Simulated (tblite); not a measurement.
**Frequency calculation of C₂₂**

System: C₂₂ (cyclo[22]carbon).
Method: GFN2-xTB harmonic vibrations, gas phase (tblite 0.8.0).

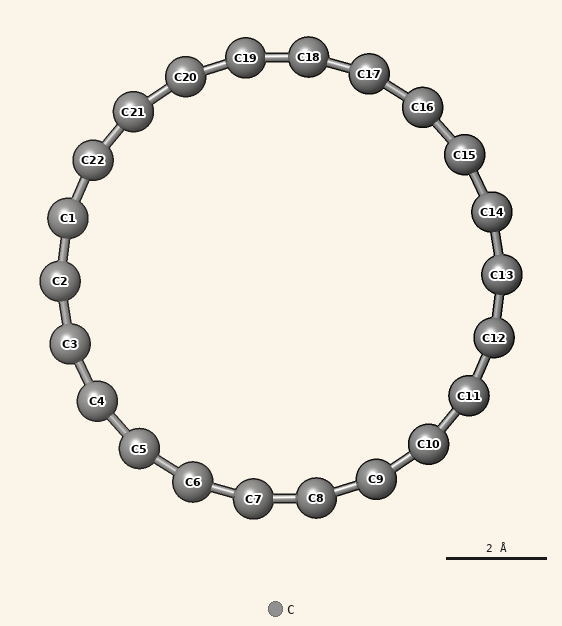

Fig. 1: The structure (ball-and-stick view, seen at a tilt; atoms are numbered from 1 in the order of the input).

**The input**
```
{"job": {"kind": "ir", "xc": "GFN2-xTB", "basis": "xTB"}, "charge": 0, "multiplicity": 1}
C      2.172682     2.256823    -4.081300
C      2.385924     3.215730    -3.268102
C      2.461608     3.937524    -2.219094
C      2.402040     4.355829    -1.015960
C      2.205586     4.444680     0.241293
C      1.893520     4.191707     1.451561
C      1.486962     3.620079     2.516825
C      1.020999     2.775428     3.350618
C      0.532186     1.726528     3.887222
C      0.061470     0.557313     4.080596
C     -0.355248    -0.636981     3.916707
C     -0.682470    -1.759170     3.407256
C     -0.893227    -2.719083     2.594110
C     -0.972497    -3.438529     1.544259
C     -0.910334    -3.860483     0.342028
C     -0.715530    -3.947286    -0.914976
C     -0.402060    -3.696312    -2.125609
C      0.004260    -3.123396    -3.189839
C      0.470896    -2.279839    -4.025082
C      0.958651    -1.230035    -4.559742
C      1.431029    -0.061228    -4.753689
C      1.847007     1.132933    -4.589192
```

The first line tells a small driver script what to run in tblite; the rest is the geometry in Å.

Hardware: 1 CPU thread, shared host.

Command:
```bash
OMP_NUM_THREADS=1 python <driver script> task.json out
```

**Log**
```
mode    cm-1     km/mol
  1      39.6      0.03
  2      40.0      0.00
  3      50.3      0.14
  4      50.4      0.03
  5     108.8      0.11
  6     108.8      0.01
  7     118.9      0.02
  8     119.0      0.05
  9     197.8      0.00
 10     197.8      0.02
 11     205.9      0.09
 12     206.0      0.01
 13     288.3      0.03
 14     288.3      0.05
 15     294.7      0.09
 16     294.8      0.00
 17     308.2      0.00
 18     317.0      0.04
 19     319.7      0.10
 20     320.0      0.13
 21     327.3      0.02
 22     327.5      0.00
 23     336.2      0.00
 24     336.3      0.02
 25     338.5      0.01
 26     338.6      0.01
 27     348.8      0.02
 28     348.9      0.00
 29     354.2      0.02
 30     354.3      0.01
 31     354.3      0.04
 32     354.4      0.06
 33     356.4      0.18
 34     356.4      0.01
 35     364.5      0.01
 36     364.6      0.02
 37     369.0      0.01
 38     369.0      0.10
 39     393.8      0.02
 40     546.2      0.06
 41     548.3      6.40
 42     548.5      6.58
 43     847.9      0.01
 44     847.9      0.01
 45    1163.6      0.07
 46    1163.6      0.03
 47    1460.3      0.01
 48    1460.4      0.00
 49    1721.5      0.03
 50    1721.5      0.03
 51    1885.2      0.02
 52    1885.6      0.00
 53    1935.9      0.01
 54    1936.1      0.03
 55    2091.7      0.01
 56    2091.9      0.02
 57    2134.8      0.01
 58    2134.9      0.01
 59    2170.0      0.03
 60    2170.1      0.00
```

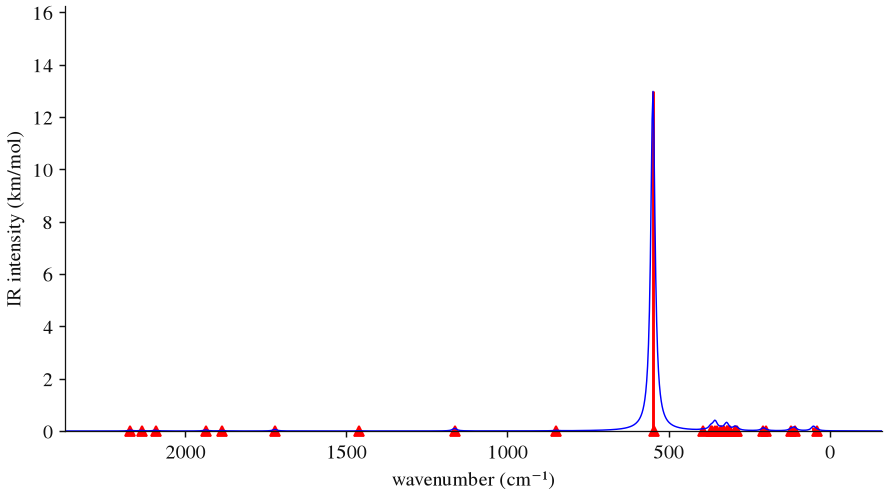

Fig. 2: Harmonic infrared spectrum, unscaled: sticks (degenerate modes added up, dark ones marked on the axis) with a Lorentzian envelope of 16 cm⁻¹ full width, scaled to the tallest stick. 60 modes from 40 to 2170 cm⁻¹, none imaginary. The strongest line is at 548 cm⁻¹ (13.0 km/mol).

**Key numbers**

- outcome: converged
- total energy: −1263.5326 eV
- zero-point energy: 61.5190 kcal/mol
- wall time: 1.8 s
- peak memory: 0.17 GiB

Hardware: one thread of Arm Neoverse V1. The machine was shared with other jobs.
